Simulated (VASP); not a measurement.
# GaP: the band gap up a ladder of functionals, part 2 of 4

How does the gap of GaP depend on the functional? LASPH is on for some levels and off for others; the table marks which. The start is a cell from a database of measured crystal structures.

VASP 6.6.1, plane waves and PAW; the level of theory is named at each step.

Still holding for the runs below: Spin-orbit coupling is off here; it would split degenerate levels.

So far, least gap on mesh and path (eV): step 2 (bands, level LDA, k 4×4×4) 1.41; step 3 (bands, level PBE, k 4×4×4) 1.56.

## 4. Bands with r2SCAN, k 4×4×4

This step: r2SCAN; plane waves and PAW (Ga_d, P) (VASP 6.6.1).

r2SCAN adds the kinetic-energy density, costs more than a GGA and is run with LASPH.

INCAR

```
SYSTEM = GaP
PREC = Accurate
ENCUT = 400
EDIFF = 1E-06
NELM = 100
ISMEAR = 0
SIGMA = 0.02
LREAL = .FALSE.
ALGO = Normal
METAGGA = R2SCAN
LASPH = .TRUE.
NBANDS = 21
LORBIT = 11
LWAVE = .FALSE.
LCHARG = .FALSE.
KPAR = 4
```

POSCAR

```
GaP
1.0
    0.0000000000      2.7252500000      2.7252500000
    2.7252500000      0.0000000000      2.7252500000
    2.7252500000      2.7252500000      0.0000000000
Ga P
1 1
Direct
    0.0000000000      0.0000000000      0.0000000000
    0.2500000000      0.2500000000      0.2500000000
```

KPOINTS

```
Automatic mesh
0
Gamma
4 4 4
0 0 0
```

KPOINTS_OPT

```
Line mode
16
Line-mode
Reciprocal
  0.00000000   0.00000000   0.00000000 GAMMA
  0.50000000   0.00000000   0.50000000 X

  0.50000000   0.00000000   0.50000000 X
  0.50000000   0.25000000   0.75000000 W

  0.50000000   0.25000000   0.75000000 W
  0.37500000   0.37500000   0.75000000 K

  0.37500000   0.37500000   0.75000000 K
  0.00000000   0.00000000   0.00000000 GAMMA

  0.00000000   0.00000000   0.00000000 GAMMA
  0.50000000   0.50000000   0.50000000 L

  0.50000000   0.50000000   0.50000000 L
  0.62500000   0.25000000   0.62500000 U

  0.62500000   0.25000000   0.62500000 U
  0.50000000   0.25000000   0.75000000 W

  0.50000000   0.25000000   0.75000000 W
  0.50000000   0.50000000   0.50000000 L

  0.50000000   0.50000000   0.50000000 L
  0.37500000   0.37500000   0.75000000 K

  0.62500000   0.25000000   0.62500000 U
  0.50000000   0.00000000   0.50000000 X
```

The projector-augmented-wave data sets are Ga_d and P (PBE family, release 64).

Started as:

```sh
mpirun -np 4 vasp_std
```

Numbers of over 12 decimals in the logs are rounded to 6 here.

The program printed:

```text
[banner, memory and clock lines left out]
running    4 mpi-ranks, on    1 nodes
[...]
[... a notice as in an earlier step ...]

 LDA part: xc-table for (None), standard interpolation
 POSCAR, INCAR and KPOINTS ok, starting setup
[...]
entering main loop
       N       E                     dE             d eps       ncg     rms          rms(c)
DAV:   1     0.783696892985E+02    0.78370E+02   -0.74539E+03   367   0.109E+03
DAV:   2    -0.149360957933E+02   -0.93306E+02   -0.86780E+02   356   0.275E+02
DAV:   3    -0.234699307504E+02   -0.85338E+01   -0.84562E+01   386   0.608E+01
DAV:   4    -0.236189483147E+02   -0.14902E+00   -0.14891E+00   406   0.823E+00
[...]
DAV:  10    -0.213300406606E+02    0.85529E-05   -0.12898E-04   394   0.648E-02    0.355E-02
DAV:  11    -0.213300361054E+02    0.45553E-05   -0.16049E-05   386   0.245E-02    0.832E-03
DAV:  12    -0.213300366799E+02   -0.57451E-06   -0.87484E-07   366   0.643E-03
   1 F= -.21330037E+02 E0= -.21330037E+02  d E =-.601371E-46
 Start KPOINTS_OPT (optional k-point list driver)
k-point batch [1-8\160]
       N       E                     dE             ncg
DAV:   1     0.727996906912E+02   -0.90700E+03      390
DAV:   2    -0.720046362047E+03   -0.79285E+03      369
DAV:   3    -0.798082545208E+03   -0.78036E+02      371
DAV:   4    -0.799659665735E+03   -0.15771E+01      399
DAV:   5    -0.799679641993E+03   -0.19976E-01      371
DAV:   6    -0.799680317071E+03   -0.67508E-03      457
DAV:   7    -0.799680336435E+03   -0.19364E-04      392
DAV:   8    -0.799680337161E+03   -0.72547E-06      350
[...]
k-point batch [153-160\160]
       N       E                     dE             ncg
DAV:   1    -0.560798125482E+02   -0.49886E+04      388
DAV:   2    -0.837582850045E+03   -0.78150E+03      359
DAV:   3    -0.911548802424E+03   -0.73966E+02      414
DAV:   4    -0.912896738277E+03   -0.13479E+01      404
DAV:   5    -0.912912723417E+03   -0.15985E-01      407
DAV:   6    -0.912913317826E+03   -0.59441E-03      502
DAV:   7    -0.912913324590E+03   -0.67636E-05      412
DAV:   8    -0.912913324617E+03   -0.27759E-07      374
```

Run time: 28 s. Hardware: 4 MPI ranks of Intel Xeon 6975P-C (Granite Rapids), shared host; peak memory 0.61 GiB; 1.8 min of CPU time.

OUTCAR, selected parts (step 4):

```text
  Total        0.0577635      0.0577635      0.0577635      0.0000000      0.0000000     -0.0000000
  in kB        2.2862052      2.2862052      2.2862052      0.0000000      0.0000000     -0.0000000
  external PRESSURE =       2.2862052 kB  Pullay stress =       0.0000000 kB

 POSITION                                       TOTAL-FORCE (eV/Angst)
 -----------------------------------------------------------------------------------
      0.00000      0.00000      0.00000        -0.000000      0.000000     -0.000000
      1.36262      1.36262      1.36262         0.000000     -0.000000      0.000000
 -----------------------------------------------------------------------------------
    total drift:                               -0.000003     -0.000003     -0.000003

  FREE ENERGIE OF THE ION-ELECTRON SYSTEM (eV)
  ---------------------------------------------------
  free  energy   TOTEN  =       -21.3300366799 eV

  energy  without entropy=      -21.3300366799  energy(sigma->0) =      -21.33003668

[... 2 parts as in an earlier step ...]

[... 1 further part left out ...]
[key lines of the parts left out:]
E-fermi :   4.7009
```

The PAW data sets were made with PBE, which is usual practice but a small mismatch for other functionals.

Electronic bands along the path, in eV, zero at the valence-band top; v1 is the highest filled band, c1 the lowest empty one:

```tsv
point	v3	v2	v1	c1	c2	c3	c4
Γ	0.00	0.00	0.00	2.34	4.17	4.17	4.17
X	-6.97	-2.81	-2.81	1.88	2.08	11.34	11.34
W	-6.76	-3.72	-3.55	5.02	5.30	6.54	6.57
K	-6.76	-4.09	-2.36	2.45	5.17	8.78	8.83
Γ	0.00	0.00	0.00	2.34	4.17	4.17	4.17
L	-6.86	-1.17	-1.17	2.02	5.03	5.03	8.80
U	-6.76	-4.09	-2.36	2.45	5.17	8.78	8.83
W	-6.76	-3.72	-3.55	5.02	5.30	6.54	6.57
L	-6.86	-1.17	-1.17	2.02	5.03	5.03	8.80
K	-6.76	-4.09	-2.36	2.45	5.17	8.78	8.83
jump to U	-6.76	-4.09	-2.36	2.45	5.17	8.78	8.83
X	-6.97	-2.81	-2.81	1.88	2.08	11.34	11.34
```

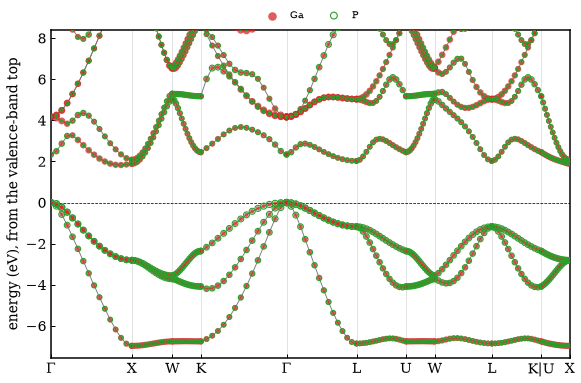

Electronic bands along the path; dots are coloured as in the legend, and their area grows with the weight.

The gap is 1.83 eV, indirect, from Γ to a point between the labelled ones. Against LDA that is +0.42 eV; this run took 3.9 times the core time.

## 5. Bands with TB-mBJ, k 4×4×4

This step: TB-mBJ; plane waves and PAW (Ga_d, P) (VASP 6.6.1).

TB-mBJ is a local potential fitted to gaps: it costs far less than a hybrid but gives no energy.

Edit INCAR of step 4 so:

```diff
@@ -4,3 +4,3 @@
 EDIFF = 1E-06
-NELM = 100
+NELM = 150
 ISMEAR = 0
@@ -9,3 +9,3 @@
 ALGO = Normal
-METAGGA = R2SCAN
+METAGGA = MBJ
 LASPH = .TRUE.
```

POSCAR is that of step 4.

KPOINTS is that of step 4.

KPOINTS_OPT is that of step 4.

Started as:

```sh
mpirun -np 4 vasp_std
```

The program printed:

```text
[... set-up lines as in an earlier step ...]
 entering main loop
       N       E                     dE             d eps       ncg     rms          rms(c)
DAV:   1     0.226644630766E+03    0.22664E+03   -0.71678E+03   362   0.104E+03
DAV:   2     0.137838799963E+03   -0.88806E+02   -0.81013E+02   366   0.256E+02
DAV:   3     0.130096113058E+03   -0.77427E+01   -0.76751E+01   386   0.568E+01
DAV:   4     0.129969881347E+03   -0.12623E+00   -0.12616E+00   406   0.742E+00
[...]
DAV:  42     0.131679280659E+03   -0.38933E-05   -0.13267E-12   168   0.195E-05    0.437E-06
DAV:  43     0.131679278403E+03   -0.22558E-05   -0.18823E-12   168   0.110E-05    0.636E-06
DAV:  44     0.131679278663E+03    0.26030E-06    0.33173E-12   168   0.718E-06
   1 F= 0.13167928E+03 E0= 0.13167928E+03  d E =-.169978E-25
 Start KPOINTS_OPT (optional k-point list driver)
k-point batch [1-8\160]
       N       E                     dE             ncg
DAV:   1     0.117654650369E+03   -0.86215E+03      385
DAV:   2    -0.664051785065E+03   -0.78171E+03      356
DAV:   3    -0.737762516362E+03   -0.73711E+02      371
DAV:   4    -0.739167746463E+03   -0.14052E+01      401
DAV:   5    -0.739183379018E+03   -0.15633E-01      374
DAV:   6    -0.739183771287E+03   -0.39227E-03      435
DAV:   7    -0.739183786066E+03   -0.14780E-04      429
DAV:   8    -0.739183786443E+03   -0.37632E-06      305
[...]
k-point batch [153-160\160]
       N       E                     dE             ncg
DAV:   1     0.657398756977E+01   -0.49260E+04      385
DAV:   2    -0.769729898807E+03   -0.77630E+03      362
DAV:   3    -0.841405941716E+03   -0.71676E+02      417
DAV:   4    -0.842579471530E+03   -0.11735E+01      404
DAV:   5    -0.842592904628E+03   -0.13433E-01      433
DAV:   6    -0.842593374768E+03   -0.47014E-03      450
DAV:   7    -0.842593380381E+03   -0.56131E-05      434
DAV:   8    -0.842593380397E+03   -0.15770E-07      302
```

Elapsed: 19 s, on 4 MPI ranks; peak memory 0.62 GiB.

OUTCAR, selected parts (step 5):

```text
  Total      -94.1189361    -94.1189361    -94.1189361     -0.0000000      0.0000000      0.0000000
  in kB    -3725.1052760  -3725.1052760  -3725.1052760     -0.0000000      0.0000000      0.0000000
  external PRESSURE =   -3725.1052760 kB  Pullay stress =       0.0000000 kB

 POSITION                                       TOTAL-FORCE (eV/Angst)
 -----------------------------------------------------------------------------------
      0.00000      0.00000      0.00000        -0.000000     -0.000000     -0.000000
      1.36262      1.36262      1.36262         0.000000      0.000000      0.000000
 -----------------------------------------------------------------------------------
    total drift:                                0.000059      0.000059      0.000058

  FREE ENERGIE OF THE ION-ELECTRON SYSTEM (eV)
  ---------------------------------------------------
  free  energy   TOTEN  =       131.6792786634 eV

  energy  without entropy=      131.6792786634  energy(sigma->0) =      131.67927866

[... 2 parts as in an earlier step ...]

[... 1 further part left out ...]
[key lines of the parts left out:]
E-fermi :   4.7096
```

This functional is a potential without an energy, so its energies, forces and stress mean nothing and are not read.

Electronic bands along the path, in eV, zero at the valence-band top; v1 is the highest filled band, c1 the lowest empty one:

```tsv
point	v3	v2	v1	c1	c2	c3	c4
Γ	0.00	0.00	0.00	2.99	4.62	4.62	4.62
X	-6.34	-2.53	-2.52	2.46	2.68	11.71	11.72
W	-6.14	-3.32	-3.15	5.31	5.69	6.86	6.91
K	-6.14	-3.65	-2.11	3.01	5.53	9.01	9.02
Γ	0.00	0.00	0.00	2.99	4.62	4.62	4.62
L	-6.24	-1.05	-1.05	2.62	5.42	5.42	9.28
U	-6.14	-3.65	-2.11	3.01	5.53	9.01	9.02
W	-6.14	-3.32	-3.15	5.31	5.69	6.86	6.91
L	-6.24	-1.05	-1.05	2.62	5.42	5.42	9.28
K	-6.14	-3.65	-2.11	3.01	5.53	9.01	9.02
jump to U	-6.14	-3.65	-2.11	3.01	5.53	9.01	9.02
X	-6.34	-2.53	-2.52	2.46	2.68	11.71	11.72
```

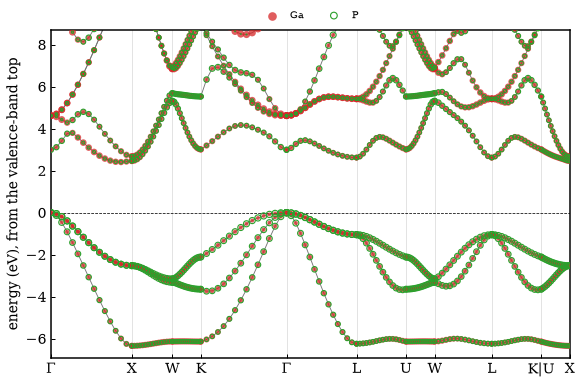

Electronic bands along the path; dots are coloured as in the legend, and their area grows with the weight.

The gap is 2.41 eV, indirect, from Γ to a point between the labelled ones. Against LDA that is +1.00 eV; this run took 2.7 times the core time.

## 6. Bands with SCAN, k 4×4×4

This step: SCAN; plane waves and PAW (Ga_d, P) (VASP 6.6.1).

SCAN adds the kinetic-energy density; it is numerically more delicate than r2SCAN.

Edit INCAR of step 5 so:

```diff
@@ -4,3 +4,3 @@
 EDIFF = 1E-06
-NELM = 150
+NELM = 100
 ISMEAR = 0
@@ -9,3 +9,3 @@
 ALGO = Normal
-METAGGA = MBJ
+METAGGA = SCAN
 LASPH = .TRUE.
```

POSCAR is that of step 5.

KPOINTS is that of step 5.

KPOINTS_OPT is that of step 5.

Started as:

```sh
mpirun -np 4 vasp_std
```

The program printed:

```text
[... set-up lines as in an earlier step ...]
 entering main loop
       N       E                     dE             d eps       ncg     rms          rms(c)
DAV:   1     0.723470081160E+02    0.72347E+02   -0.74649E+03   367   0.109E+03
DAV:   2    -0.211111458657E+02   -0.93458E+02   -0.86936E+02   356   0.275E+02
DAV:   3    -0.296267295830E+02   -0.85156E+01   -0.84374E+01   384   0.608E+01
DAV:   4    -0.297739438088E+02   -0.14721E+00   -0.14711E+00   424   0.818E+00
[...]
DAV:  13    -0.275239538488E+02   -0.10888E-04   -0.92507E-07   291   0.177E-02    0.168E-03
DAV:  14    -0.275239566786E+02   -0.28298E-05   -0.34371E-07   218   0.990E-03    0.557E-04
DAV:  15    -0.275239566688E+02    0.98526E-08   -0.54813E-08   228   0.221E-03
   1 F= -.27523957E+02 E0= -.27523957E+02  d E =-.162234E-11
 Start KPOINTS_OPT (optional k-point list driver)
k-point batch [1-8\160]
       N       E                     dE             ncg
DAV:   1     0.697019985852E+02   -0.91010E+03      390
DAV:   2    -0.722827194040E+03   -0.79253E+03      369
DAV:   3    -0.800781899807E+03   -0.77955E+02      371
DAV:   4    -0.802344664880E+03   -0.15628E+01      399
DAV:   5    -0.802364639518E+03   -0.19975E-01      371
DAV:   6    -0.802365352062E+03   -0.71254E-03      460
DAV:   7    -0.802365368138E+03   -0.16077E-04      392
DAV:   8    -0.802365368722E+03   -0.58324E-06      313
[...]
k-point batch [153-160\160]
       N       E                     dE             ncg
DAV:   1    -0.581951056444E+02   -0.49908E+04      388
DAV:   2    -0.840742204069E+03   -0.78255E+03      367
DAV:   3    -0.914618658318E+03   -0.73876E+02      414
DAV:   4    -0.915979703537E+03   -0.13610E+01      394
DAV:   5    -0.915995942531E+03   -0.16239E-01      433
DAV:   6    -0.915996555491E+03   -0.61296E-03      492
DAV:   7    -0.915996556738E+03   -0.12472E-05      407
DAV:   8    -0.915996556755E+03   -0.16791E-07      321
```

Run time: 30 s. Hardware: 4 MPI ranks; peak memory 0.59 GiB; 2 min of CPU time.

OUTCAR, selected parts (step 6):

```text
  Total        0.0196982      0.0196982      0.0196982      0.0000000      0.0000000     -0.0000000
  in kB        0.7796283      0.7796283      0.7796283      0.0000000      0.0000000     -0.0000000
  external PRESSURE =       0.7796283 kB  Pullay stress =       0.0000000 kB

 POSITION                                       TOTAL-FORCE (eV/Angst)
 -----------------------------------------------------------------------------------
      0.00000      0.00000      0.00000        -0.000000     -0.000000     -0.000000
      1.36262      1.36262      1.36262         0.000000      0.000000      0.000000
 -----------------------------------------------------------------------------------
    total drift:                                0.000082      0.000082      0.000081

  FREE ENERGIE OF THE ION-ELECTRON SYSTEM (eV)
  ---------------------------------------------------
  free  energy   TOTEN  =       -27.5239566688 eV

  energy  without entropy=      -27.5239566688  energy(sigma->0) =      -27.52395667

[... 2 parts as in an earlier step ...]

[... 1 further part left out ...]
[key lines of the parts left out:]
E-fermi :   4.5675
```

Electronic bands along the path, in eV, zero at the valence-band top; v1 is the highest filled band, c1 the lowest empty one:

```tsv
point	v3	v2	v1	c1	c2	c3	c4
Γ	0.00	0.00	0.00	2.20	4.14	4.14	4.14
X	-7.02	-2.81	-2.81	1.86	2.06	11.28	11.28
W	-6.81	-3.71	-3.56	5.01	5.25	6.51	6.53
K	-6.81	-4.09	-2.36	2.43	5.15	8.74	8.78
Γ	0.00	0.00	0.00	2.20	4.14	4.14	4.14
L	-6.89	-1.18	-1.18	1.95	5.02	5.02	8.76
U	-6.81	-4.09	-2.36	2.43	5.15	8.74	8.78
W	-6.81	-3.71	-3.56	5.01	5.25	6.51	6.53
L	-6.89	-1.18	-1.18	1.95	5.02	5.02	8.76
K	-6.81	-4.09	-2.36	2.43	5.15	8.74	8.78
jump to U	-6.81	-4.09	-2.36	2.43	5.15	8.74	8.78
X	-7.02	-2.81	-2.81	1.86	2.06	11.28	11.28
```

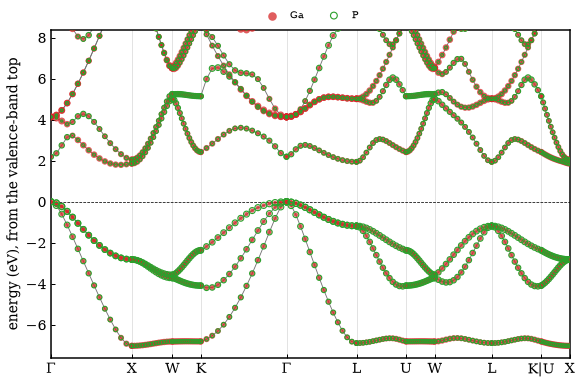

Electronic bands along the path; dots are coloured as in the legend, and their area grows with the weight.

The gap is 1.80 eV, indirect, from Γ to a point between the labelled ones. Against LDA that is +0.39 eV; this run took 4.2 times the core time.

## 7. Starting orbitals for the hybrid

This step: PBE; plane waves and PAW (Ga_d, P) (VASP 6.6.1).

A hybrid converges badly from random orbitals, so a cheap semilocal run writes a WAVECAR on the same mesh first.

INCAR

```
SYSTEM = GaP
PREC = Accurate
ENCUT = 400
EDIFF = 1E-05
NELM = 100
ISMEAR = 0
SIGMA = 0.02
LREAL = .FALSE.
ALGO = Normal
GGA = PE
NBANDS = 15
LORBIT = 11
LWAVE = .TRUE.
LCHARG = .FALSE.
KPAR = 4
```

POSCAR is that of step 6.

KPOINTS is that of step 6.

Started as:

```sh
mpirun -np 4 vasp_std
```

The program printed:

```text
[... set-up lines as in an earlier step ...]
 entering main loop
       N       E                     dE             d eps       ncg     rms          rms(c)
DAV:   1     0.758333560474E+02    0.75833E+02   -0.81429E+03   240   0.147E+03
DAV:   2    -0.376489641739E+01   -0.79598E+02   -0.76140E+02   268   0.276E+02
DAV:   3    -0.919188287210E+01   -0.54270E+01   -0.54108E+01   303   0.652E+01
DAV:   4    -0.927091624352E+01   -0.79033E-01   -0.79025E-01   275   0.842E+00
DAV:   5    -0.927292901102E+01   -0.20128E-02   -0.20127E-02   318   0.120E+00    0.428E+00
DAV:   6    -0.900064982633E+01    0.27228E+00   -0.43014E-01   374   0.114E+01    0.285E+00
DAV:   7    -0.897083136826E+01    0.29818E-01   -0.11367E-01   320   0.229E+00    0.117E+00
DAV:   8    -0.897167825565E+01   -0.84689E-03   -0.16334E-02   276   0.164E+00    0.186E-01
DAV:   9    -0.897216334667E+01   -0.48509E-03   -0.16664E-03   304   0.631E-01    0.900E-02
DAV:  10    -0.897224893768E+01   -0.85591E-04   -0.13467E-04   365   0.120E-01    0.440E-02
DAV:  11    -0.897233858512E+01   -0.89647E-04   -0.12609E-04   254   0.104E-01    0.586E-03
DAV:  12    -0.897233783094E+01    0.75418E-06   -0.39200E-06   225   0.296E-02
   1 F= -.89723378E+01 E0= -.89723378E+01  d E =-.109061E-23
 writing wavefunctions
```

Elapsed: 1.6 s, on 4 MPI ranks; peak memory 0.54 GiB.

OUTCAR, selected parts (step 7):

```text
   k-points           NKPTS =      8   k-points in BZ     NKDIM =      8   number of bands    NBANDS=     15

   NELECT =      18.0000    total number of electrons

 E-fermi :   4.8372

 k-point     1 :       0.0000    0.0000    0.0000
  band No.  band energies     occupation
    ...
      5      -9.8010      2.00000
      6      -7.8030      2.00000
      7       4.6991      2.00000
      8       4.6991      2.00000
      9       4.6991      2.00000
     10       6.5134      0.00000
     11       8.5540      0.00000
     12       8.5541      0.00000
     13       8.5541      0.00000
     14      13.4895      0.00000
    ...

  Total        0.6728627      0.6728627      0.6728627      0.0000000     -0.0000000      0.0000000
  in kB       26.6310331     26.6310331     26.6310331      0.0000000     -0.0000000      0.0000000
  external PRESSURE =      26.6310331 kB  Pullay stress =       0.0000000 kB

 POSITION                                       TOTAL-FORCE (eV/Angst)
 -----------------------------------------------------------------------------------
      0.00000      0.00000      0.00000        -0.000000     -0.000000     -0.000000
      1.36262      1.36262      1.36262         0.000000      0.000000      0.000000
 -----------------------------------------------------------------------------------
    total drift:                                0.000003      0.000003      0.000002

  FREE ENERGIE OF THE ION-ELECTRON SYSTEM (eV)
  ---------------------------------------------------
  free  energy   TOTEN  =        -8.9723378309 eV

  energy  without entropy=       -8.9723378309  energy(sigma->0) =       -8.97233783

[... 7 parts as in an earlier step ...]

[... 9 further parts left out ...]
```

The gap is read on the k-mesh alone, so it is an upper bound where the band edges lie off the mesh.

A gap read on the k-mesh alone can miss the band edges.

Numbers from this step:

```
SCF cycles                     : 12
bands                          : 15
free energy (TOTEN)            : -8.972 eV
Fermi energy                   : 4.837 eV
pressure                       : 2.663 GPa
conduction bottom at k         : 0.5, 0.5, 0
gap on the k-mesh              : 1.625 eV
least direct gap on the k-mesh : 1.814 eV
```

[end of part 2 of 4]

[Lines on the potential files, build, host, timing and source positions are cut from VASP's logs without a mark.]

[Logs are printed without paths, hosts, clocks, repeated set-up lines and the standing remarks that a program may print on its own settings, such as how far it seeks lower states.]

[Hosts, paths, dates, database ids (printed as entryN), source tags and the programs' standing remarks are cut or masked in the printed files.]

[A measured line is paired with the nearest computed mode of its activity, which favours agreement.]

[In band tables of VASP the shares of atoms and orbitals are scaled to a sum of 1 inside the atoms' spheres.]
